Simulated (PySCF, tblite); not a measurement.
# BN₂F₃, a complex of two parts: NMR shifts, interaction energy, infrared bands, spin-spin couplings and core binding energies

Aim: the NMR shifts, interaction energy, infrared bands, spin-spin couplings and core binding energies of `FB(F)F` with `N#N`.

Computed with tblite 0.8.0 and PySCF 2.14.0; each step states its level. No surroundings beyond the atoms listed, unless a continuum is named. Atoms count from 0, parts from 1.

## Step 1: The system as given

6 atoms, charge 0, multiplicity 1; geometry: rigid parts in contact. Parts: 1 = atoms 0–3, `FB(F)F`, charge 0; 2 = atoms 4–5, `N#N`, charge 0.

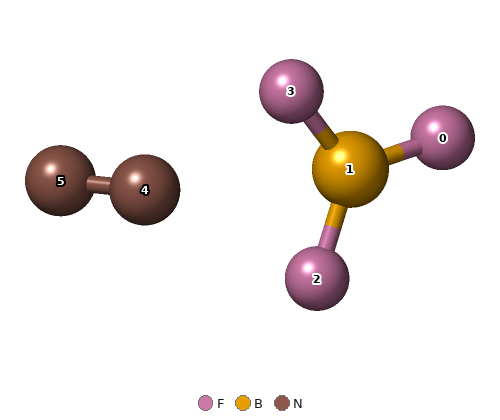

The starting geometry (fluorine pink, boron amber, nitrogen brown), atoms numbered.

## Step 2: Bringing the parts together with GFN2-xTB

The job: settings as JSON, then the geometry in Å.

```
{"job": {"kind": "dock", "xc": "GFN2-xTB", "basis": "xTB"}, "charge": 0, "multiplicity": 1, "parts": [{"atoms": "0-3", "charge": 0, "multiplicity": 1}, {"atoms": "4-5", "charge": 0, "multiplicity": 1}]}
F     -0.878082    -0.934217     0.218070
B     -0.000035    -0.000151    -0.000007
F      0.061157     0.576054    -1.164114
F      0.816960     0.358314     0.946050
N      2.034858     2.595728     0.370530
N      3.025744     2.246562     0.050701
```

With the program's defaults for keys left out, this is: GFN2-xTB search for minima from random contacts, gas phase.

Launch:

```
$ OMP_NUM_THREADS=1 python cluster_run.py task.json out
```

The driver reads the jobs from task.json and runs them one after another.

Standard output:

```text
step      E/eV     max force
  0    -580.65550    0.128
  1    -580.65596    0.137
  2    -580.65748    0.381
  3    -580.66017    0.279
  4    -580.66189    0.174
  5    -580.66440    0.225
  6    -580.66684    0.293
  7    -580.67120    0.527
  8    -580.67542    0.461
  9    -580.67855    0.097
 10    -580.67908    0.272
 11    -580.67952    0.094
 12    -580.67988    0.064
 13    -580.67998    0.022
 14    -580.67999    0.018
 15    -580.68000    0.008

distinct minima (kcal/mol above the one taken): 0.00 0.18 -2.14
by PBE0-D3(BJ)/def2-SVP single points: 0.00 0.28 4.26
binding energy -0.719 kcal/mol
```

Step by step:

```csv
step,energy from step 0 (eV),largest force (eV/Å)
0,0.0000,0.1278
1,-0.0005,0.1375
2,-0.0020,0.3813
3,-0.0047,0.2790
4,-0.0064,0.1736
5,-0.0089,0.2248
6,-0.0113,0.2933
7,-0.0157,0.5275
8,-0.0199,0.4615
9,-0.0231,0.0973
10,-0.0236,0.2715
11,-0.0240,0.0937
12,-0.0244,0.0644
13,-0.0245,0.0220
14,-0.0245,0.0173
15,-0.0245,0.0079
```

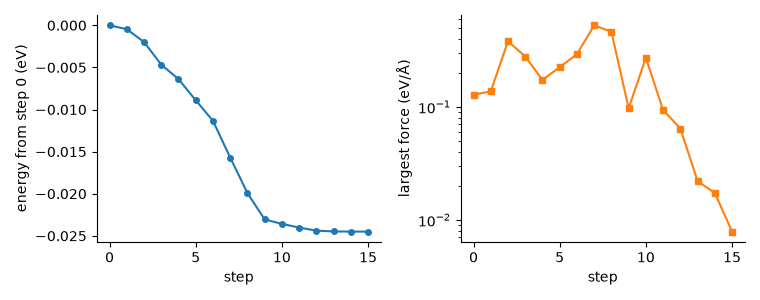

Energy and largest force along the relaxation.

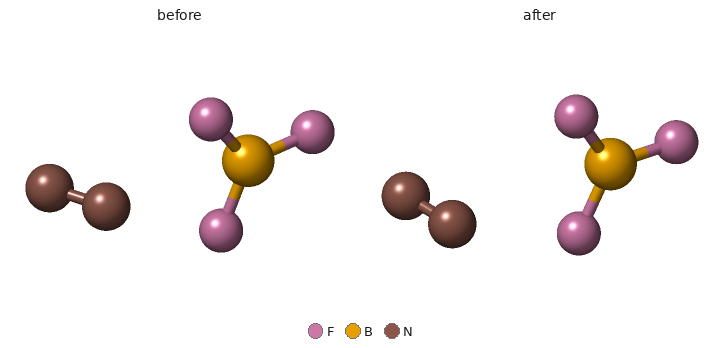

The geometry before (left) and after (right).

Distances of close pairs at the start and the end, largest changes first:

```csv
bond,before (Å),after (Å),change (Å)
F0–B1,1.300,1.300,-0.001
B1–F3,1.300,1.301,+0.001
B1–F2,1.300,1.301,+0.000
N4–N5,1.098,1.098,-0.000
```

Contacts between the parts in the structure taken on (a selection, picked against the atoms' radii; other short pairs can be missing):

```csv
atoms,distance (Å),kind (by distance and angle),angle (°)
F3···N4,3.15,at van der Waals distance,–
```

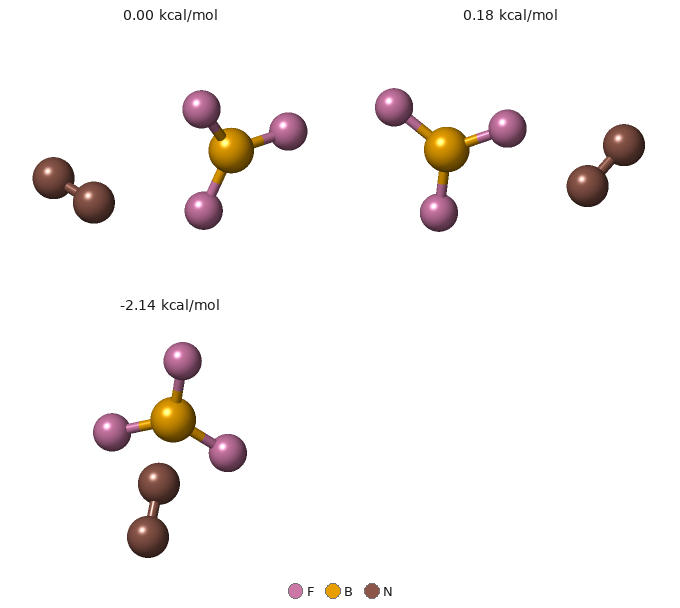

The minima found from 6 starts, with xTB energies counted from the one taken on, which the DFT single points put lowest.

## Step 3: Geometry optimisation at PBE0-D3(BJ)/def2-SVPD

The job: settings as JSON, then the geometry in Å.

```
{"job": {"xc": "PBE0", "basis": "def2-SVPD", "d3": "d3bj", "grid": 2, "kind": "geom", "shake": 0.01}, "charge": 0, "multiplicity": 1, "parts": [{"atoms": "0-3", "charge": 0, "multiplicity": 1}, {"atoms": "4-5", "charge": 0, "multiplicity": 1}]}
F     -0.958838    -0.998850     0.146263
B     -0.050362    -0.082713     0.019604
F      0.074430     0.571793    -1.103408
F      0.789807     0.167042     1.013914
N      2.175395     2.871976     0.292592
N      3.051211     2.281036     0.029174
```

Standard output:

```text
step   0  E = -433.33375265  max force = 0.023585
step   1  E = -433.33453343  max force = 0.004299
step   2  E = -433.33420362  max force = 0.008072
step   3  E = -433.33451196  max force = 0.003443
step   4  E = -433.33456313  max force = 0.000988
step   5  E = -433.33456704  max force = 0.000317
optimisation converged
```

Run time: 43 s. Hardware: 1 thread of AMD EPYC 7R43, shared host; peak memory 0.57 GiB.

Step by step: (the energy doesn't fall at every step)

```csv
step,energy from step 0 (eV),largest force component (eV/Å)
0,0.0000,1.2128
1,-0.0212,0.2211
2,-0.0123,0.4151
3,-0.0207,0.1770
4,-0.0221,0.0508
5,-0.0222,0.0163
```

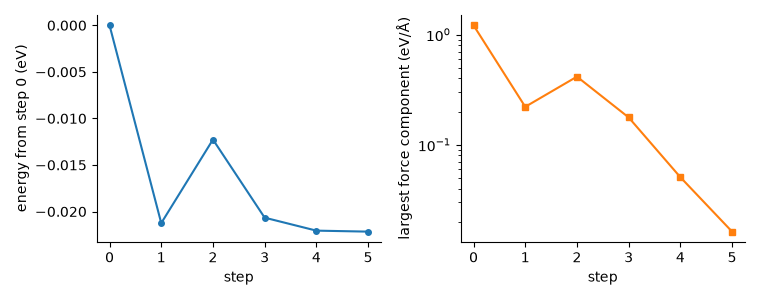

Energy and largest force along the relaxation.

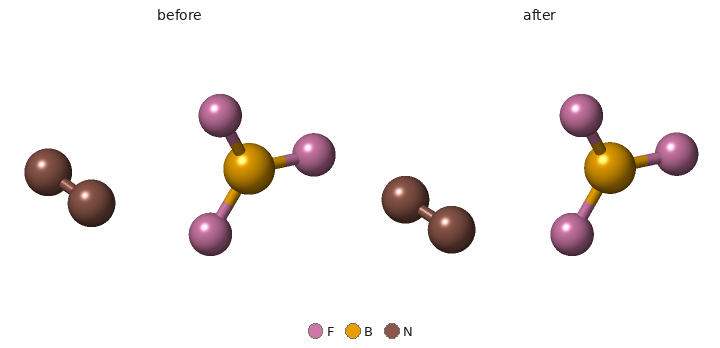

The geometry before (left) and after (right).

Close pairs (by a distance rule), those that changed most:

```csv
bond,before (Å),after (Å),change (Å)
F0–B1,1.296,1.313,+0.017
B1–F3,1.325,1.314,-0.011
N4–N5,1.089,1.098,+0.009
B1–F2,1.306,1.314,+0.008
```

The final coordinates are the input of the step that follows.

```csv
at the end point,value
"rotational constants (GHz, main isotopes)","8.743, 1.448, 1.296"
dipole moment (D),0.01
```

Contacts at the end point (a selection, picked against the atoms' radii; other short pairs can be missing):

```csv
atoms,distance (Å),kind (by distance and angle),angle (°)
B1···N4,3.77,at van der Waals distance,–
```

Against the parts relaxed at this level the binding energy is -1.17 kcal/mol, without counterpoise.

## Step 4: NMR shieldings: PBE0/pcSseg-2

The job: settings as JSON, then the geometry in Å.

```
{"job": {"kind": "nmr", "xc": "PBE0", "basis": "pcSseg-2"}, "charge": 0, "multiplicity": 1, "parts": [{"atoms": "0-3", "charge": 0, "multiplicity": 1}, {"atoms": "4-5", "charge": 0, "multiplicity": 1}]}
F     -0.898691    -1.110139     0.357432
B      0.038754    -0.202774     0.207942
F      0.144985     0.447906    -0.928608
F      0.869768     0.052305     1.193539
N      2.081788     2.966799     0.108504
N      2.994482     2.421137    -0.164330
```

With the program's defaults for keys left out, this is: GIAO PBE0/pcSseg-2 NMR shielding, non-relativistic, gas phase.

Standard output:

```text
coarse grid: 6472 points
cycle   1  E = -433.7479281900  dE =  5.934e-01  |g| = 7.507e-01  |ddm| = 1.782e+00
cycle   2  E = -433.6817339854  dE =  6.619e-02  |g| = 1.042e+00  |ddm| = 6.460e-01
cycle   3  E = -433.8318829739  dE = -1.501e-01  |g| = 2.090e-02  |ddm| = 3.619e-01
cycle   4  E = -433.8319412377  dE = -5.826e-05  |g| = 9.823e-03  |ddm| = 2.436e-02
cycle   5  E = -433.8319518831  dE = -1.065e-05  |g| = 5.863e-03  |ddm| = 7.643e-03
cycle   6  E = -433.8319581208  dE = -6.238e-06  |g| = 1.034e-03  |ddm| = 2.648e-03
final grid: 68008 points
cycle   7  E = -433.8318913733  dE = -1.344e-04  |g| = 4.687e-03  |ddm| = 3.031e-02
cycle   8  E = -433.8318865552  dE =  4.818e-06  |g| = 6.802e-03  |ddm| = 5.376e-03
cycle   9  E = -433.8318937438  dE = -7.189e-06  |g| = 2.270e-03  |ddm| = 3.416e-03
cycle  10  E = -433.8318946828  dE = -9.390e-07  |g| = 4.688e-04  |ddm| = 1.121e-03
cycle  11  E = -433.8318947123  dE = -2.945e-08  |g| = 1.268e-04  |ddm| = 2.066e-04
cycle  12  E = -433.8318947150  dE = -2.678e-09  |g| = 1.096e-05  |ddm| = 8.475e-05
cycle  13  E = -433.8318947150  dE = -7.958e-12  |g| = 7.322e-06  |ddm| = 5.769e-06
converged SCF energy = -433.8318947150

GIAO shielding tensors (ppm)
atom      isotropic    diamagn.    paramagn.     s11        s22        s33       span
  0 F      304.794     467.426    -162.631    183.022    359.958    371.402    188.380
  1 B       88.836     195.869    -107.033     76.766     94.347     95.396     18.631
  2 F      303.642     469.729    -166.087    184.508    354.937    371.482    186.974
  3 F      303.555     469.192    -165.637    184.760    354.599    371.307    186.547
  4 N      -94.535     325.347    -419.882   -312.611   -309.061    338.068    650.678
  5 N      -94.855     325.024    -419.879   -312.576   -309.701    337.711    650.287

== part 1 alone, relaxed ==
coarse grid: 4344 points
cycle   1  E = -324.3088892096  dE =  4.621e-01  |g| = 7.440e-01  |ddm| = 1.332e+00
cycle   2  E = -324.2414663831  dE =  6.742e-02  |g| = 1.040e+00  |ddm| = 6.357e-01
cycle   3  E = -324.3909658672  dE = -1.495e-01  |g| = 1.435e-02  |ddm| = 3.583e-01
cycle   4  E = -324.3909913264  dE = -2.546e-05  |g| = 5.986e-03  |ddm| = 1.127e-02
cycle   5  E = -324.3909963922  dE = -5.066e-06  |g| = 4.811e-04  |ddm| = 2.950e-03
final grid: 46024 points
cycle   6  E = -324.3872694599  dE = -1.253e-04  |g| = 3.041e-03  |ddm| = 2.764e-02
cycle   7  E = -324.3872692823  dE =  1.776e-07  |g| = 2.898e-03  |ddm| = 1.698e-03
cycle   8  E = -324.3872703139  dE = -1.032e-06  |g| = 6.026e-04  |ddm| = 1.035e-03
cycle   9  E = -324.3872703624  dE = -4.842e-08  |g| = 1.228e-04  |ddm| = 2.450e-04
cycle  10  E = -324.3872703642  dE = -1.877e-09  |g| = 4.469e-05  |ddm| = 5.291e-05
cycle  11  E = -324.3872703645  dE = -2.797e-10  |g| = 4.950e-06  |ddm| = 1.681e-05
converged SCF energy = -324.3872703645

GIAO shielding tensors (ppm)
atom      isotropic    diamagn.    paramagn.     s11        s22        s33       span
  0 F      305.597     466.680    -161.083    183.496    360.382    372.913    189.417
  1 B       88.926     193.664    -104.737     77.207     94.779     94.793     17.586
  2 F      305.604     466.666    -161.062    183.499    360.419    372.895    189.397
  3 F      305.640     466.668    -161.027    183.542    360.469    372.910    189.368

== part 2 alone, relaxed ==
coarse grid: 2128 points
cycle   1  E = -109.4387574335  dE =  1.286e-01  |g| = 9.592e-02  |ddm| = 1.183e+00
cycle   2  E = -109.4401451303  dE = -1.388e-03  |g| = 4.612e-02  |ddm| = 1.053e-01
cycle   3  E = -109.4405527901  dE = -4.077e-04  |g| = 8.177e-03  |ddm| = 5.343e-02
cycle   4  E = -109.4405660812  dE = -1.329e-05  |g| = 5.029e-04  |ddm| = 6.741e-03
cycle   5  E = -109.4405661204  dE = -3.930e-08  |g| = 8.623e-05  |ddm| = 7.328e-04
final grid: 21984 points
cycle   6  E = -109.4443764746  dE = -9.948e-06  |g| = 2.298e-03  |ddm| = 8.804e-03
cycle   7  E = -109.4443771090  dE = -6.344e-07  |g| = 1.528e-03  |ddm| = 3.636e-03
cycle   8  E = -109.4443775849  dE = -4.759e-07  |g| = 2.232e-05  |ddm| = 1.546e-03
cycle   9  E = -109.4443775849  dE = -6.807e-11  |g| = 6.362e-06  |ddm| = 3.154e-05
converged SCF energy = -109.4443775849

GIAO shielding tensors (ppm)
atom      isotropic    diamagn.    paramagn.     s11        s22        s33       span
  0 N      -93.817     325.007    -418.824   -310.550   -310.550    339.648    650.199
  1 N      -93.817     325.007    -418.824   -310.550   -310.550    339.648    650.199
```

Wall time 32 s (1 thread of AMD EPYC 7R43, shared host); peak memory 0.88 GiB.

No reference compound was run at this level, so shieldings alone are listed.

```csv
atoms,environment,σ (ppm)
F3,fluorine bonded to B,303.6
F2,fluorine bonded to B,303.6
F0,fluorine bonded to B,304.8
B1,boron bonded to 3 F,88.8
N5,nitrogen bonded to N,-94.9
N4,nitrogen bonded to N,-94.5
```

The run also stored atomic charges by several schemes (e):

```csv
atoms,Mulliken,IAO,Hirshfeld,ESP fit
F0,-0.31,-0.32,-0.14,-0.28
B1,0.93,0.97,0.42,0.83
F2,-0.31,-0.32,-0.14,-0.27
F3,-0.31,-0.32,-0.14,-0.27
N4,0.00,0.00,0.00,0.00
N5,0.00,0.00,0.00,0.00
```

IAO charges:

```csv
atom,value (e)
F0,-0.32
B1,0.97
F2,-0.32
F3,-0.32
N4,0.00
N5,0.00
```

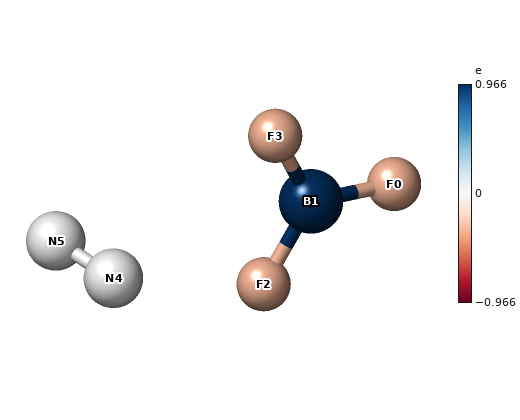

IAO charges, as colours on the atoms.

Mayer bond orders: F0–B1 1.10, B1–F2 1.09, B1–F3 1.09, N4–N5 2.73.

What binding changes (parts relaxed alone, same level, their own basis):

```csv
atom,σ alone (ppm),σ in the cluster,shift on binding (ppm)
F3,305.64,303.56,+2.09
F2,305.60,303.64,+1.96
N5,-93.82,-94.86,+1.04
F0,305.60,304.79,+0.80
N4,-93.82,-94.53,+0.72
```

[end of part 1 of 4]
